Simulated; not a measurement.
```xyz
33

C    -2.5412   -3.5103   -0.7729
C    -1.0196   -3.4228   -0.8210
C    -2.3457    0.3528   -1.5808
C    -3.1061    0.4985   -0.2692
C     1.9890    1.9892   -0.3462
C     2.1098    2.3185   -1.7947
C     1.0961   -1.0410    2.2282
C     0.0024   -0.3041    2.9886
O    -0.5926   -2.2077   -1.4031
O    -0.9474    0.5581   -1.4042
O     1.3918    0.9338    0.0811
O     0.6218   -1.5181    0.9704
W     0.3594   -0.6585   -0.7221
H    -2.9744   -3.4082   -1.7887
H    -2.8651   -4.4853   -0.3542
H    -2.9636   -2.7060   -0.1361
H    -0.5946   -3.5230    0.2052
H    -0.6156   -4.2633   -1.4323
H    -2.5194   -0.6536   -2.0255
H    -2.6917    1.1155   -2.3130
H    -2.9377    1.4989    0.1779
H    -4.1952    0.3653   -0.4304
H    -2.7754   -0.2657    0.4659
H     2.4791    2.6256    0.4208
H     1.7099   -0.8061   -1.7821
H     1.1405    2.1602   -2.3145
H     2.8448    1.6431   -2.2945
H     2.4485    3.3618   -1.9451
H     1.9742   -0.3759    2.0768
H     1.4355   -1.9336    2.7990
H     0.3644    0.0153    3.9873
H    -0.8857   -0.9527    3.1319
H    -0.3099    0.6023    2.4306
```

Geometry: PBE-D3(BJ)/def2-SVP; core potentials replace the inner electrons of W.

All numbers below come from an electronic-structure code, isolated molecule in a Gaussian basis; Kohn-Sham density functional theory, functional PBE0.

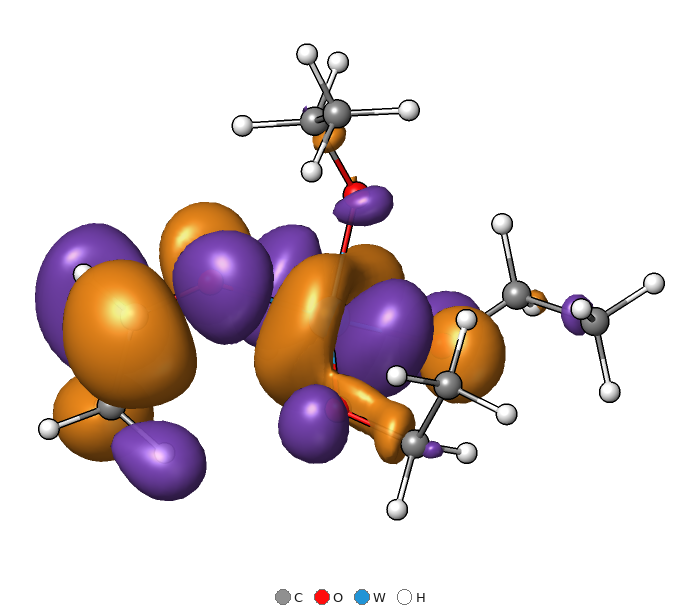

C8H20O4W (triplet). The LUMO (α) at ±0.06 Å⁻³ᐟ² (orange and purple are the two phases), seen across its widest extent.

### What is the character of this orbital?

Its weight (Hirshfeld) is mainly on W13 (about 35 %), C5 (about 20 %) and O11 (about 20 %). Its energy is −1.57 eV.

The run behind this (33 atoms in its input) took 24 s (wall time) on 8 threads of Intel Xeon Platinum 8488C (Sapphire Rapids). Command: `dft run input.yaml --threads 8 --pin off --max-ram 13920MiB --events-out events.jsonl --progress --plain --runs-dir runs`. The host was shared with other jobs. The program was a development build.
